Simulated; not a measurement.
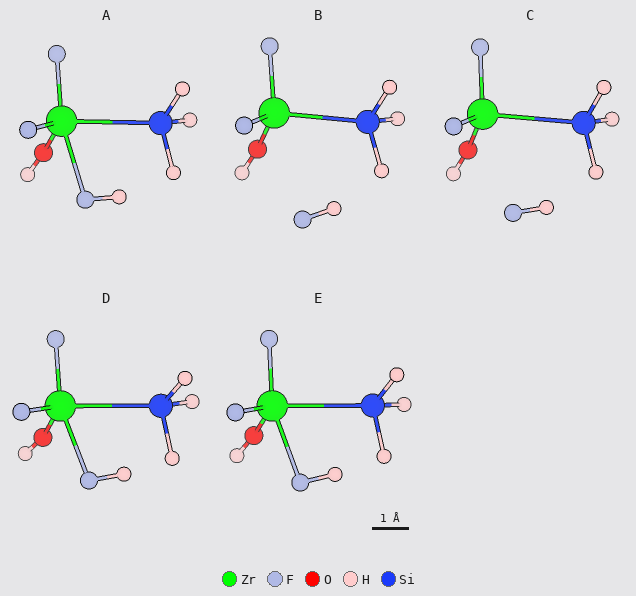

5 geometries from one relaxation of ZrSiH5OF3, in shuffled order. The picture is a ball-and-stick view, seen at a tilt.

The run was meant to prepare an end point of a later path (reaction) calculation, from a guessed geometry; whether the relaxed structure still is that end point isn't judged here.

Computed with RKS PBE/def2-SVP. Set-up: no spin polarisation; force threshold 0.03 eV/Å; at most 50 steps.

Question: Order the frames from highest to lowest energy.

Answer: B, C, A, E, D. They are steps 0, 1, 3, 5, 11, at +0.387 eV, +0.283 eV, +0.061 eV, +0.017 eV relative to the last. After 9 accepted moves (11 points after the start) the energy has fallen by 0.387 eV. Largest force component: 0.95 eV/Å at the start, 0.014 eV/Å at the end. The line search rejected the trial steps at points 6, 9 of the run, counted from 0. An F atom moves most after the best rigid fit: 0.63 Å. By element the largest moves are F 0.63 Å, H 0.49 Å, Zr 0.29 Å, O 0.16 Å, Si 0.15 Å. Some distances before and after: F–Zr 3.169 → 2.367 Å, H–Zr 3.269 → 2.715 Å, Si–Zr 2.646 → 2.821 Å, F–H 0.938 → 0.993 Å. New bonds form, among them: F–Zr (3.17 → 2.37 Å). Bond angles that change, for instance: F–Zr–Si 108.0° → 119.6°, Zr–Si–H 112.3° → 103.0°, F–Zr–F 109.7° → 102.2°. The run took 20 s on 4 threads of Intel(R) Xeon(R) CPU @ 2.60GHz (Ice Lake), with other jobs on the host, peak memory 0.21 GiB.
